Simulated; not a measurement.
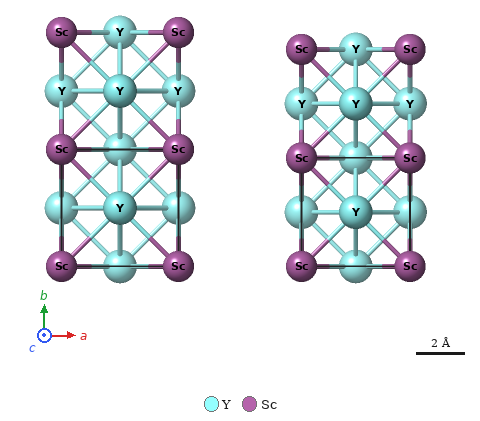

Two geometries of a crystal of Y3Sc (built on the Cu3Au (L1_2)_221 type) (coarse preliminary run), drawn at one scale. One is the start of a relaxation, the other its converged end. A ball-and-stick model of the cell of the calculation, repeated 1 × 2 × 1 with one cell outlined, seen along the c axis.

The calculation used an electronic-structure code, DFT PBE, scalar-relativistic, plane waves, PAW. Settings: plane-wave cutoff 420 eV; k-point mesh 4 × 4 × 4; occupations gaussian; smearing width 0.1 eV; no spin polarisation; cell and atoms relaxed; force threshold 0.04 eV/Å; at most 70 steps.

> Which geometry has the lower energy?

The left one is the relaxed one. Case: Cu3Au (L1_2) type (Pm-3m, No. 221). The energy falls by 220 meV per atom in 3 accepted moves (4 points after the start). All forces vanish by symmetry, so only the cell relaxes. Pressure: 13.10 GPa at the start and 0.05 GPa at the end. The SCF was repeated once at an unchanged geometry on a basis and grid sized afresh for the cell, which shifted the energy by 0.2 meV per atom at most. No atom moves by more than 0.005 Å relative to the cell. The volume changes by +25.3 %, with a = b = c 4.598 → 4.957 Å (+7.8 %). Among the contacts that change: Y–Y 3.251 → 3.505 Å, Sc–Y 3.251 → 3.505 Å. The space group stays Pm-3m (No. 221). The run took 8.8 s on 1 thread of Arm Neoverse V2, with other jobs on the host, peak memory 0.36 GiB.
